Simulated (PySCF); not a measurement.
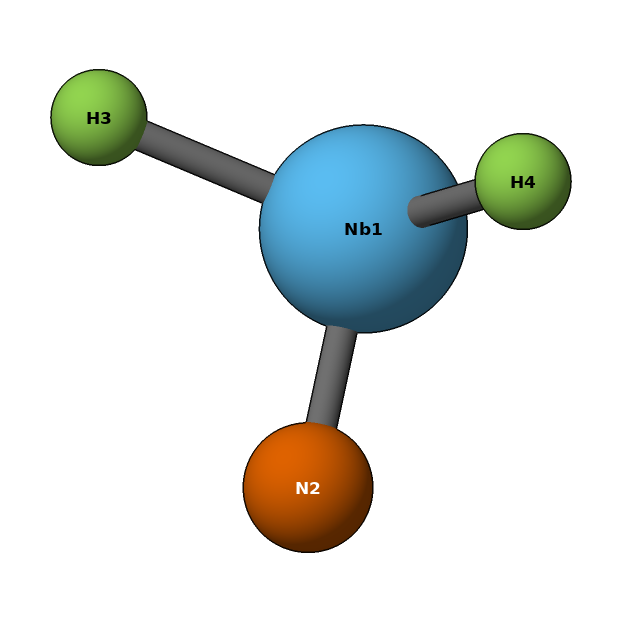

The questions are on atomic polar tensor charges. Charge 0, singlet. The geometry was computed by an optimisation with PBE0/def2-TZVP with core potentials. Method: RKS-based PBE0, Nb def2-TZVP with ECP28, N def2-TZVP, H def2-TZVP; scalar-relativistic core potentials; density fitting (PySCF 2.14.0).

Give the atomic polar tensor charges atom by atom.

| atom | value (e) |
| --- | --- |
| Nb1 | 1.29 |
| N2 | −0.63 |
| H3 | −0.33 |
| H4 | −0.33 |

The search tried a few shapes and spins; others may lie lower.

Time and hardware: the PySCF run behind this (4 atoms in its input) took 14 s of wall time on 4 threads (processor not recorded).
